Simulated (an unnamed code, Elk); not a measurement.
## Dielectric function and optical constants of TlSbO2 (model structure)

Aim: the dielectric function of TlSbO2 (model structure), and the optical constants that follow from it. The cell was made here by substitution or stacking, whether or not such a phase is known. It was built so: All Bi replaced by Sb and S replaced by O in the R-3m structure of TlBiS2. The cell is first relaxed with the unnamed code.

Program: Elk 11.2.3 (patched build). Level of theory: DFT, PBE, all-electron APW+lo, Dirac cores, scalar-relativistic bands, independent-particle optical response without local fields. Results are calculated unless marked as measured.

### 1. Set-up

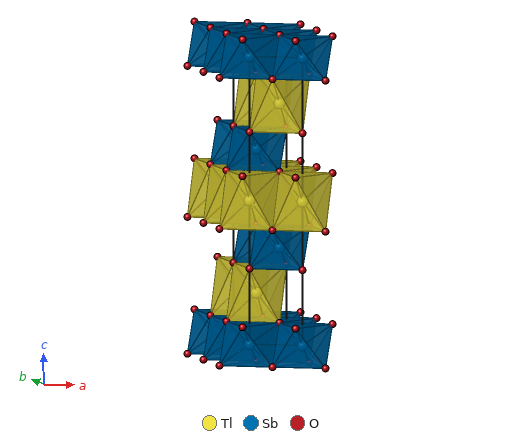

The cell as given, slightly off an axis (thallium yellow, antimony blue, oxygen red). 1×2×1 cells are drawn. This picture shows the conventional cell, with its axes. Some periodic images of atoms are drawn too.

As a file:

```cif
data_structure
_symmetry_space_group_name_H-M 'R-3m:H'
_symmetry_Int_Tables_number 166
_cell_length_a 3.4652
_cell_length_b 3.4652
_cell_length_c 18.4673
_cell_angle_alpha 90.000
_cell_angle_beta 90.000
_cell_angle_gamma 120.000
_cell_volume 192.04
loop_
_atom_site_label
_atom_site_type_symbol
_atom_site_symmetry_multiplicity
_atom_site_Wyckoff_symbol
_atom_site_fract_x
_atom_site_fract_y
_atom_site_fract_z
_atom_site_occupancy
Tl1 Tl 3 b 0.66667 0.33333 0.83333 1
Sb1 Sb 3 a 0.00000 0.00000 0.00000 1
O1 O 6 c 0.00000 0.00000 0.73760 1
```

### 2. Relaxation

Spectra hang on bond lengths, so the cell is first brought to its minimum.

This step: DFT, PBE, plane-wave PAW, default files, scalar-relativistic, relaxation (unnamed code).

File input.yaml:

```yaml
crystal:
  lattice:
    - [1.7326155787, 1.0003260708, 6.15575772]
    - [-1.7326155787, 1.0003260708, 6.15575772]
    - [0.0, -2.0006521415, 6.15575772]
  atoms:
    - { symbol: Tl, position: [0.5, 0.5, 0.5] }
    - { symbol: Sb, position: [0.0, 0.0, 0.0] }
    - { symbol: O, position: [0.7376, 0.7376, 0.7376] }
    - { symbol: O, position: [0.2624, 0.2624, 0.2624] }
kpoints:
  mp_grid: { grid: [8, 8, 8] }
scf:
  occupations: { method: fermi_dirac, width: 0.05 }
hamiltonian:
  xc: pbe
output:
  forces: true
  stress: true
relax:
  f_tol: 0.02
  max_steps: 50
  cell: {}
```

On the command line:

```sh
$ dft run input.yaml --threads 4 --pin off --max-ram 8192MiB --backend cpu --events-out ev --progress --plain --runs-dir out
```

Numbers of over 12 decimals in the logs are rounded to 6 here.

What it wrote:

```text
basis.fft_grid_basis auto: the FFT boxes are laid along the combinations [[1, 0, -1], [0, 1, -1], [0, 0, 1]] of the cell's own vectors, 3.465, 3.465 and 6.473 Å long. The dense box has 24×24×45 points. Along the cell's own vectors, as sized, it would have 45×45×45, 3.52 times as many. Of the 12 symmetry operations that the crystal satisfies within crystal.symmetry.tolerance (time reversal apart; of a slab, those that [...]
Engine: dft, aarch64-unknown-linux-gnu
Pseudopotentials: kind: paw
Pseudopotential: Tl, paw, valence charge 13, recommended cutoff 420 eV (normal), Tl.paw
Pseudopotential: Sb, paw, valence charge 15, recommended cutoff 420 eV (normal), Sb.paw
Pseudopotential: O, paw, valence charge 6, recommended cutoff 420 eV (normal), O.paw
Functional definition: PBE
  parameter kappa = 0.804
  parameter beta = 0.066725
  exchange = pbe_x(kappa = kappa, mu = beta*pi^2/3)
  correlation = pbe_c(beta = beta)
Crystal: 4 atoms, lattice volume = 64.014 Å³
Basis set: ecut = 420 eV, 1257 PW (Γ), FFT grids on a1−a3, a2−a3, a3, exchange–correlation on 48×48×90 points (8 copies of the dense FFT grid, shifted against one another)
Bands: 24, of which v1, the nominal top of the filled ones, is band 20 counted from 1 (19 counted from 0)
Symmetry: 12 space group operations
Space group: R-3m (ITA 166), of the structure as read, at distance tolerance 4.0e-5 Å
k-points: 65 of 512
Non-local potential: Tl, projectors of the file, l = 0: 2, l = 1: 2, l = 2: 2, l = 3: 1
Non-local potential: Sb, projectors of the file, l = 0: 2, l = 1: 2, l = 2: 2, l = 3: 2
Non-local potential: O, projectors of the file, l = 0: 2, l = 1: 2, l = 2: 1
PAW form: soft (Blöchl's): semilocal exchange-correlation on the pseudo side does not see the compensation charge
PAW one-centre angular grid: Tl, 590 points (default); XC on 64 Gauss nodes
PAW one-centre angular grid: Sb, 590 points (default); XC on 64 Gauss nodes
PAW one-centre angular grid: O, 110 points (default); XC on 64 Gauss nodes
Initial density: superposition of atomic densities (neutral atoms: chi_scale 0, normalization atom), corrected by the library's trained network
Initial wavefunctions: pseudopotential atomic-orbital guess
Functional: x = pbe(κ = 0.804, μ = 0.219515), c = pbe(β = 0.066725)
SCF iter   1: F=—  HF=-19061.225401 eV  |F-HF|=—  |Δ(HF+E_count)|=         —  Δρ=2.97e-3  dr2=8.25e-3  ethr=1.77e-3  ⟨swp⟩=6.2  Hψ=7676  notcnv=0
preconditioner: auto → Resta (q_TF=auto, 2.523 Å⁻¹)  ε∞=5.7  [insulator: Δε(μ)=0.360 eV  Ē_g=11.687 eV  σ=0.050 eV  W_gap=0.95  n_scr=22 (ndim 8)  ℏωp=25.4 eV  f_vac=0.000  D(μ)=0.03/eV (n_scr^D=0)  ε∞_Penn≈5.7]
SCF iter   2: F=—  HF=-19061.224162 eV  |F-HF|=—  |Δ(HF+E_count)|=   1.24e-3  Δρ=1.55e-3  dr2=2.42e-3  ethr=2.06e-5  ⟨swp⟩=2.1  Hψ=2611  notcnv=0
SCF iter   3: F=—  HF=-19061.223895 eV  |F-HF|=—  |Δ(HF+E_count)|=   2.68e-4  Δρ=4.08e-4  dr2=1.25e-4  ethr=6.04e-6  ⟨swp⟩=2.3  Hψ=2195  notcnv=0
SCF iter   4: F=—  HF=-19061.223858 eV  |F-HF|=—  |Δ(HF+E_count)|=   3.69e-5  Δρ=1.36e-4  dr2=9.44e-6  ethr=3.13e-7  ⟨swp⟩=2.0  Hψ=2858  notcnv=0
SCF iter   5: F=—  HF=-19061.223868 eV  |F-HF|=—  |Δ(HF+E_count)|=   1.02e-5  Δρ=1.94e-5  dr2=2.97e-7  ethr=2.36e-8  ⟨swp⟩=2.0  Hψ=2862  notcnv=0
SCF iter   6: F=-19061.223868 eV  HF=-19061.223868 eV  |F-HF|=2.55e-10  |Δ(HF+E_count)|=   2.98e-8  Δρ=4.69e-6  dr2=1.88e-8  ethr=2.50e-10  ⟨swp⟩=4.4  Hψ=5451  notcnv=0
SCF 1 converged in 6 iterations: F = -19061.223868 eV  dr2 = 1.88e-8
  greatest PAW one-centre occupation: 0.997 electrons in one spin orbital (limit 2), on the Sb atom at site 1 (counted from 0), in its partial waves of l = 2
relax step   1: F+E_penalty+E_count = -19061.22386787 eV  Δ(F+E_penalty+E_count) = +0.000e0 eV  max|allowed force component| = 1.067e0 eV/Å  Δτ_max = 0.0000 Å  P = +8.324 GPa  Ω = 64.014 Å³  (6 SCF iters, dr2 threshold 1.00e-7 eV, accepted)
Crystal: 4 atoms, lattice volume = 72.802 Å³
Basis set: ecut = 420 eV, 1419 PW (Γ), FFT grids on a1−a3, a2−a3, a3, exchange–correlation on 48×48×90 points (8 copies of the dense FFT grid, shifted against one another)
Initial density: handed on by an earlier stage of this run
Initial wavefunctions: those handed on with the density
iter 1 solved again at ethr=3.40e-4 eV; its pass at ethr=3.10e-3 eV (dr2=1.36e-1 eV) is discarded
SCF iter   1: F=—  HF=-19061.565139 eV  |F-HF|=—  |Δ(HF+E_count)|=         —  Δρ=1.55e-2  dr2=1.39e-1  ethr=3.40e-4  ⟨swp⟩=1.0  Hψ=9233  notcnv=0
preconditioner: auto → Resta (q_TF=auto, 2.469 Å⁻¹)  ε∞=5.4  [insulator: Δε(μ)=0.164 eV  Ē_g=11.422 eV  σ=0.050 eV  W_gap=0.64  n_scr=22 (ndim 8)  ℏωp=23.8 eV  f_vac=0.002  D(μ)=0.37/eV (n_scr^D=0)  ε∞_Penn≈5.4]
SCF iter   2: F=—  HF=-19061.538538 eV  |F-HF|=—  |Δ(HF+E_count)|=   2.66e-2  Δρ=6.90e-3  dr2=3.31e-2  ethr=3.40e-4  ⟨swp⟩=2.0  Hψ=1811  notcnv=0
preconditioner: auto → Kerker (q_TF=auto, 2.469 Å⁻¹)  [metal: Δε(μ)=0.118 eV  Ē_g=11.434 eV  σ=0.050 eV  W_gap=0.48  n_scr=22 (ndim 8)  ℏωp=23.8 eV  f_vac=0.001  D(μ)=0.45/eV (n_scr^D=2)]
SCF iter   3: F=—  HF=-19061.532377 eV  |F-HF|=—  |Δ(HF+E_count)|=   6.16e-3  Δρ=1.34e-3  dr2=2.38e-3  ethr=8.26e-5  ⟨swp⟩=2.2  Hψ=2624  notcnv=0
SCF iter   4: F=—  HF=-19061.532146 eV  |F-HF|=—  |Δ(HF+E_count)|=   2.31e-4  Δρ=3.32e-4  dr2=2.67e-4  ethr=5.94e-6  ⟨swp⟩=2.4  Hψ=2666  notcnv=0
SCF iter   5: F=—  HF=-19061.532104 eV  |F-HF|=—  |Δ(HF+E_count)|=   4.20e-5  Δρ=1.12e-4  dr2=2.23e-5  ethr=6.68e-7  ⟨swp⟩=2.0  Hψ=2047  notcnv=0
SCF iter   6: F=—  HF=-19061.532103 eV  |F-HF|=—  |Δ(HF+E_count)|=   8.84e-7  Δρ=3.85e-5  dr2=1.92e-6  ethr=5.58e-8  ⟨swp⟩=2.0  Hψ=2062  notcnv=0
SCF iter   7: F=-19061.532103 eV  HF=-19061.532103 eV  |F-HF|=7.02e-8  |Δ(HF+E_count)|=   3.00e-7  Δρ=1.30e-5  dr2=2.64e-7  ethr=1.00e-9  ⟨swp⟩=4.7  Hψ=5558  notcnv=0
SCF 2 converged in 7 iterations: F = -19061.532103 eV  dr2 = 2.64e-7
relax step   2: F+E_penalty+E_count = -19061.53210276 eV  Δ(F+E_penalty+E_count) = -3.082e-1 eV  max|allowed force component| = 4.405e-2 eV/Å  Δτ_max = 0.1958 Å  P = -2.401 GPa  Ω = 72.802 Å³  energy of the carried Pulay correction = -2.106e-2 eV  (7 SCF iters, dr2 threshold 4.00e-7 eV, accepted)
Crystal: 4 atoms, lattice volume = 71.117 Å³
Basis set: ecut = 420 eV, 1371 PW (Γ), FFT grids on a1−a3, a2−a3, a3, exchange–correlation on 48×48×90 points (8 copies of the dense FFT grid, shifted against one another)
iter 1 solved again at ethr=1.78e-5 eV; its pass at ethr=3.10e-3 eV (dr2=7.13e-3 eV) is discarded
SCF iter   1: F=—  HF=-19061.560638 eV  |F-HF|=—  |Δ(HF+E_count)|=         —  Δρ=1.54e-3  dr2=7.21e-3  ethr=1.78e-5  ⟨swp⟩=1.9  Hψ=9167  notcnv=0
preconditioner: auto → Kerker (q_TF=auto, 2.479 Å⁻¹)  [metal: Δε(μ)=0.114 eV  Ē_g=11.633 eV  σ=0.050 eV  W_gap=0.46  n_scr=22 (ndim 8)  ℏωp=24.1 eV  f_vac=0.000  D(μ)=0.62/eV (n_scr^D=2)]
SCF iter   2: F=—  HF=-19061.560041 eV  |F-HF|=—  |Δ(HF+E_count)|=   5.97e-4  Δρ=1.10e-3  dr2=4.68e-3  ethr=1.78e-5  ⟨swp⟩=1.0  Hψ=1560  notcnv=0
SCF iter   3: F=—  HF=-19061.559043 eV  |F-HF|=—  |Δ(HF+E_count)|=   9.98e-4  Δρ=3.85e-4  dr2=7.57e-4  ethr=1.17e-5  ⟨swp⟩=1.1  Hψ=1566  notcnv=0
SCF iter   4: F=—  HF=-19061.558880 eV  |F-HF|=—  |Δ(HF+E_count)|=   1.63e-4  Δρ=1.07e-4  dr2=1.01e-5  ethr=1.89e-6  ⟨swp⟩=2.0  Hψ=1976  notcnv=0
SCF iter   5: F=—  HF=-19061.558844 eV  |F-HF|=—  |Δ(HF+E_count)|=   3.57e-5  Δρ=3.24e-5  dr2=7.91e-7  ethr=2.52e-8  ⟨swp⟩=2.2  Hψ=2207  notcnv=0
SCF iter   6: F=-19061.558845 eV  HF=-19061.558845 eV  |F-HF|=7.93e-10  |Δ(HF+E_count)|=   4.89e-7  Δρ=7.77e-6  dr2=4.38e-8  ethr=1.00e-9  ⟨swp⟩=4.8  Hψ=5561  notcnv=0
SCF 3 converged in 6 iterations: F = -19061.558845 eV  dr2 = 4.38e-8
relax step   3: F+E_penalty+E_count = -19061.55884453 eV  Δ(F+E_penalty+E_count) = -2.674e-2 eV  max|allowed force component| = 2.736e-2 eV/Å  Δτ_max = 0.0009 Å  P = -0.161 GPa  Ω = 71.117 Å³  energy of the carried Pulay correction = -1.723e-2 eV  (6 SCF iters, dr2 threshold 4.00e-7 eV, accepted)
[...]
relax step   4: F+E_penalty+E_count = -19061.56010690 eV  Δ(F+E_penalty+E_count) = -1.262e-3 eV  max|allowed force component| = 5.044e-3 eV/Å  Δτ_max = 0.0046 Å  P = +0.025 GPa  Ω = 70.940 Å³  energy of the carried Pulay correction = -1.682e-2 eV  (6 SCF iters, dr2 threshold 2.92e-7 eV, accepted)
[...]
relax step   5: F+E_penalty+E_count = -19061.59089280 eV  Δ(F+E_penalty+E_count) = -3.079e-2 eV  max|allowed force component| = 5.934e-3 eV/Å  Δτ_max = 0.0000 Å  P = +0.631 GPa  Ω = 70.940 Å³  stress off target by 9.23e-1 GPa  SCF on the basis re-selected at this cell (its energy is not comparable with the rows above)  (7 SCF iters)
[...]
relax step   6: F+E_penalty+E_count = -19061.59135654 eV  Δ(F+E_penalty+E_count) = -4.637e-4 eV  max|allowed force component| = 1.189e-2 eV/Å  Δτ_max = 0.0021 Å  P = +0.104 GPa  Ω = 71.430 Å³  energy of the carried Pulay correction = -1.200e-3 eV  (6 SCF iters, dr2 threshold 4.00e-7 eV, accepted)
[...]
relax step   7: F+E_penalty+E_count = -19061.59110851 eV  Δ(F+E_penalty+E_count) = +2.480e-4 eV  max|allowed force component| = 2.376e-3 eV/Å  Δτ_max = 0.0035 Å  P = -0.012 GPa  Ω = 71.587 Å³  energy of the carried Pulay correction = -1.598e-3 eV  (6 SCF iters, dr2 threshold 8.75e-8 eV, accepted)
iter 1 solved again at ethr=3.68e-8 eV; its pass at ethr=3.10e-3 eV (dr2=1.47e-5 eV) is discarded
SCF iter   1: F=—  HF=-19061.592756 eV  |F-HF|=—  |Δ(HF+E_count)|=         —  Δρ=8.52e-5  dr2=6.02e-7  ethr=3.68e-8  ⟨swp⟩=3.3  Hψ=12377  notcnv=0
SCF iter   2: F=—  HF=-19061.592771 eV  |F-HF|=—  |Δ(HF+E_count)|=   1.51e-5  Δρ=4.22e-5  dr2=1.17e-7  ethr=1.51e-9  ⟨swp⟩=2.0  Hψ=2116  notcnv=0
SCF iter   3: F=—  HF=-19061.592776 eV  |F-HF|=—  |Δ(HF+E_count)|=   5.17e-6  Δρ=6.09e-6  dr2=7.58e-9  ethr=2.92e-10  ⟨swp⟩=2.0  Hψ=2537  notcnv=0
SCF iter   4: F=—  HF=-19061.592776 eV  |F-HF|=—  |Δ(HF+E_count)|=   6.88e-8  Δρ=3.55e-7  dr2=2.16e-10  ethr=1.89e-11  ⟨swp⟩=2.0  Hψ=2534  notcnv=0
SCF iter   5: F=—  HF=-19061.592776 eV  |F-HF|=—  |Δ(HF+E_count)|=  8.37e-11  Δρ=1.34e-7  dr2=6.30e-11  ethr=1.00e-12  ⟨swp⟩=1.0  Hψ=1562  notcnv=0
SCF iter   6: F=-19061.592776 eV  HF=-19061.592776 eV  |F-HF|=7.28e-12  |Δ(HF+E_count)|=  1.46e-11  Δρ=2.98e-8  dr2=2.07e-12  ethr=1.00e-12  ⟨swp⟩=4.6  Hψ=5163  notcnv=0
SCF 8 converged in 6 iterations: F = -19061.592776 eV  dr2 = 2.07e-12
relax step   8: F+E_penalty+E_count = -19061.59277632 eV  Δ(F+E_penalty+E_count) = -1.668e-3 eV  max|allowed force component| = 2.527e-3 eV/Å  Δτ_max = 0.0000 Å  P = -0.002 GPa  Ω = 71.587 Å³  stress off target by 4.54e-2 GPa  SCF on the basis re-selected at this cell (its energy is not comparable with the rows above)  (6 SCF iters)
basis re-selected at this cell: Δ(F+E_penalty+E_count) = -1.668e-3 eV, ΔP = +0.010 GPa vs the last step (what re-selecting the basis moved, of the pressure what is left beyond the Pulay correction that the steps carried, after the strain that the cell walked since its last selection, with what the two solves' SCF thresholds leave and, on support functions, any second-order correction that the steps lacked; it is no m [...]
SCF converged after 6 iterations
Free energy (F): -19061.592776 eV
Harris-Foulkes:  -19061.592776 eV  (|F-HF|=7.28e-12)
Internal energy: -19061.586985 eV  (E = F + TS)
E sigma→0 (E₀):  -19061.589881 eV
Entropy (-TS):   -0.005792 eV (-1.448 meV/atom)
Fermi energy:    9.748071 eV
--- Per-component energies (eV) ---
  E_band       = -153.857683
  E_kinetic    = 884.742819
  E_local      = -3095.056112  (includes V_loc(G=0)·N_el)
  E_nonlocal   = 774.270982
  E_hartree    = 1268.946125
  E_xc         = -517.146959
  E_vxc        = -426.652005  (∫ρ·V_xc dr)
  E_paw        = -15049.709897  (= ΣΔE_a)
  E_vpaw       = -829.060365  (= ΣTr[D̂ρ^β])
  E_aug_tail   = 0.004741  (compensation charges beyond the density's cutoff)
  E_ewald      = -3327.638683
  E_smearing   = -0.005792  (= −TS)
  E_closure    = 0.000000  (closes the sum)
  Σ components = -19061.592776   (vs F -19061.592776, Δ=0.00e0)
--- Forces (eV/Å), atoms counted from 1 ---
  atom   1  Tl    -0.00000000     0.00000000     0.00000000
  atom   2  Sb     0.00000000    -0.00000000     0.00000000
  atom   3  O      0.00000000    -0.00000000    -0.00252659
  atom   4  O      0.00000000     0.00000000     0.00252659
  max |Σ_I F_I| component: 4.34e-19 eV/Å
--- Stress (GPa, compression-positive) ---
       -0.025715       0.000000       0.000000
        0.000000      -0.025715       0.000000
        0.000000       0.000000       0.045376
  P = ⅓ Tr σ = -0.0020 GPa (-0.020 kbar)
--- Relaxed structure (6 steps of the walk, 6 accepted, 2 SCFs on fresh bases) ---
  F+E_penalty+E_count = -19061.59277632 eV   max|allowed force component| = 2.527e-3 eV/Å   (the final SCF, on the basis selected at the relaxed cell)
  cell:  # Å, volume = 71.5867 Å³
    - [1.773222, 1.023770, 6.572272]
    - [-1.773222, 1.023770, 6.572272]
    - [0, -2.047541, 6.572272]
  atoms:
    - { symbol: Tl, position: [0.500000, 0.500000, 0.500000] }
    - { symbol: Sb, position: [4.0509472759049592e-19, 4.0509472759049607e-19, 4.0509472760032414e-19] }
    - { symbol: O, position: [0.726992, 0.726992, 0.726992] }
    - { symbol: O, position: [0.273008, 0.273008, 0.273008] }
```

Wall time 8.5 s (4 threads of Arm Neoverse V2, shared host); peak memory 0.45 GiB; 31 s of CPU time.

The steps of the relaxation:

```tsv
step	energy less that of the first step (eV)	largest force component (eV/Å)	pressure (GPa)	volume (Å³)
1	0.0000	1.0669	8.32	64.01
2	-0.3082	0.0440	-2.40	72.80
3	-0.3350	0.0274	-0.16	71.12
4	-0.3362	0.0050	0.02	70.94
5*	-0.3670	0.0059	0.63	70.94
6	-0.3675	0.0119	0.10	71.43
7	-0.3672	0.0024	-0.01	71.59
8*	-0.3689	0.0025	0.00	71.59
```

Relaxation steps marked * repeat the geometry before them on a plane-wave basis chosen anew for their cell, so energy and pressure can jump there.

The run keeps the 12 symmetry operations that it works with, so distortions that break them were not tested.

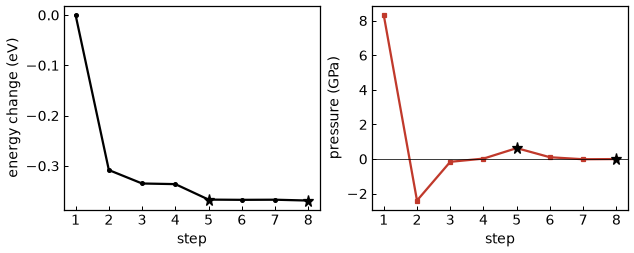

Energy and pressure along the relaxation. Stars mark steps on a basis chosen anew.

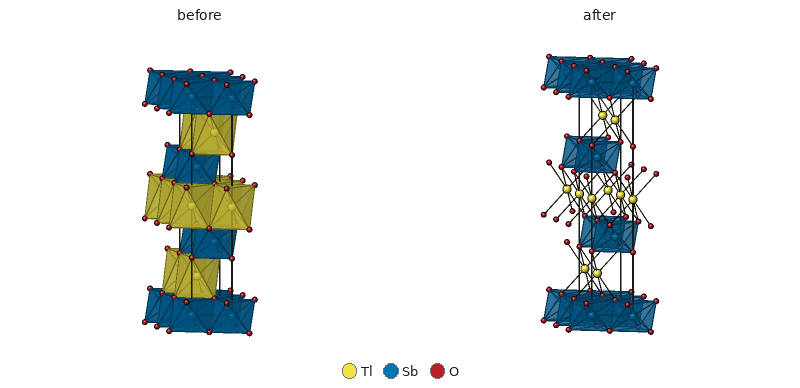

Before and after, at one scale.

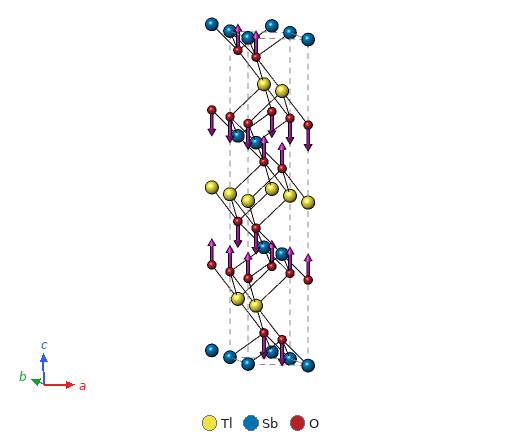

Displacements in the relaxation, exaggerated, measured against the changing cell; the longest in the cell stands for 0.21 Å. Bonds to atoms that aren't drawn are left out. 1×2×1 conventional cells are drawn. Some periodic images of atoms are drawn too.

```tsv
conventional cell, symmetrised	before	after	change
a (Å)	3.465	3.546	+2.3 %
b (Å)	3.465	3.546	+2.3 %
c (Å)	18.467	19.717	+6.8 %
volume (Å³/atom)	16.00	17.90	+11.8 %
```

The atoms that moved most (Å, as changes of fractional coordinates times the final cell):

```tsv
atom	dx	dy	dz	length
O3	0.000	0.000	-0.209	0.209
O4	0.000	0.000	0.209	0.209
```

The relaxed structure:

```xyz
4
Lattice="1.7732 1.0238 6.5723 -1.7732 1.0238 6.5723 0.0000 -2.0475 6.5723" Properties=species:S:1:pos:R:3 pbc="T T T"
Tl    0.0000    0.0000    9.8584
Sb    0.0000    0.0000    0.0000
O     0.0000    0.0000   14.3340
O     0.0000    0.0000    5.3829
```

The relaxation ends with a largest force component of 0.0025 eV/Å and a pressure of 0.00 GPa.

[end of part 1 of 2]

[Machine, clock and banner lines and Python warnings are left out of the logs.]

[Logs are printed without paths, hosts, clocks, repeated set-up lines and the standing remarks that a program may print on its own settings, such as how far it seeks lower states.]

[Hosts, paths, dates, database ids (printed as entryN), source tags and the programs' standing remarks are cut or masked in the printed files.]
